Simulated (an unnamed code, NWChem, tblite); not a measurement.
## A small benchmark: dipole moment

10 molecules of light elements (H to F); the dipole moment in D, computed less measured. Shapes, held fixed at every level: PBE0-D4/def2-TZVP. No vibrational averaging. Dipoles are compared by magnitude; molecules under 1 D, whose direction can flip, are left out. Programs: unnamed code, NWChem 7.3.0, tblite 0.8.0. A level may come from different programs for different species; with the same settings they agree closely. Measured values: NIST CCCBDB.

Levels: A = GFN1-xTB; B = PBE-D4/def2-TZVPP; C = r2SCAN-D4/def2-TZVPP; D = PBE0/def2-SVP.

```json
{"molecule": "HF (hydrogen fluoride)", "measured": "1.82", "A": "+0.57", "B": "-0.02", "C": "+0.02", "D": "+0.04"}
{"molecule": "HOF (hypofluorous acid)", "measured": "2.23", "A": "+0.27", "B": "-0.35", "C": "-0.30", "D": "-0.21"}
{"molecule": "CHFO (formyl fluoride)", "measured": "2.02", "A": "+0.77", "B": "-0.07", "C": "+0.02", "D": "-0.01"}
{"molecule": "C2F3N (cyanotrifluoromethane)", "measured": "1.33", "A": "-0.76", "B": "+0.15", "C": "+0.16", "D": "-0.05"}
{"molecule": "C2H3F (SMILES C=CF)", "measured": "1.43", "A": "+0.30", "B": "-0.23", "C": "-0.17", "D": "-0.12"}
{"molecule": "C2HF3 (SMILES FC=C(F)F)", "measured": "1.40", "A": "+0.29", "B": "-0.31", "C": "-0.26", "D": "-0.19"}
{"molecule": "C2H4F2 (1,1-difluoroethane)", "measured": "2.27", "A": "+0.47", "B": "-0.22", "C": "-0.13", "D": "-0.13"}
{"molecule": "C2H7N (dimethylamine)", "measured": "1.03", "A": "+0.50", "B": "-0.16", "C": "-0.13", "D": "-0.07"}
{"molecule": "C3H6O (propylene oxide)", "measured": "2.01", "A": "+0.87", "B": "-0.25", "C": "-0.16", "D": "-0.04"}
{"molecule": "C3H6O (acetone)", "measured": "2.88", "A": "+1.22", "B": "-0.02", "C": "+0.09", "D": "-0.01"}
```

(1) Which level does best on this set, which worst, and which err to one side?

Results:

(1) 
| level | kind | mean error | mean absolute error | worst case |
| --- | --- | --- | --- | --- |
| GFN1-xTB | semi-empirical | +0.450 | 0.602 | C3H6O (acetone) |
| PBE-D4/def2-TZVPP | GGA | -0.148 | 0.178 | HOF |
| r2SCAN-D4/def2-TZVPP | meta-GGA | -0.086 | 0.144 | HOF |
| PBE0/def2-SVP | global hybrid | -0.079 | 0.087 | HOF |

On this set PBE0/def2-SVP has the smallest mean absolute error and GFN1-xTB the largest. GFN1-xTB is too high in 9 of 10; PBE-D4/def2-TZVPP is too low in 9 of 10; PBE0/def2-SVP is too low in 9 of 10. The tabulated values of HOF, C2F3N, C2HF3 are in doubt (older tables, estimates, or at odds with other calculations) and kept here. Over the 7 molecules whose values aren't doubted the mean absolute errors are A 0.671; B 0.139; C 0.103; D 0.060. The set is small.

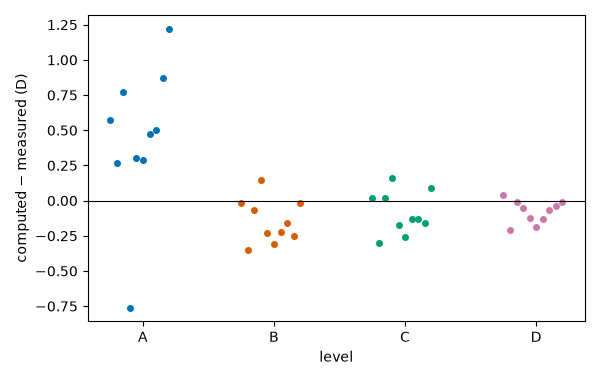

Errors of each level, one point a molecule.

Run times (wall time), on various AMD EPYC, Arm Neoverse and Intel Xeon processors (where recorded): PBE-D4/def2-TZVPP single point in the unnamed code (10 runs, 2 to 10 atoms), 0.2 to 4.4 s each on 2 to 4 threads; r2SCAN-D4/def2-TZVPP single point in the unnamed code (10 runs, 2 to 10 atoms), 0.5 to 8.5 s each on 2 to 4 threads; PBE0-D4/def2-TZVP vibrational analysis in the unnamed code (10 runs, 2 to 10 atoms), 1.2 s to 3.2 min each on 2 to 4 threads. Each time covers all that its run computed. Some hosts were shared with other jobs. The unnamed code was a development build.
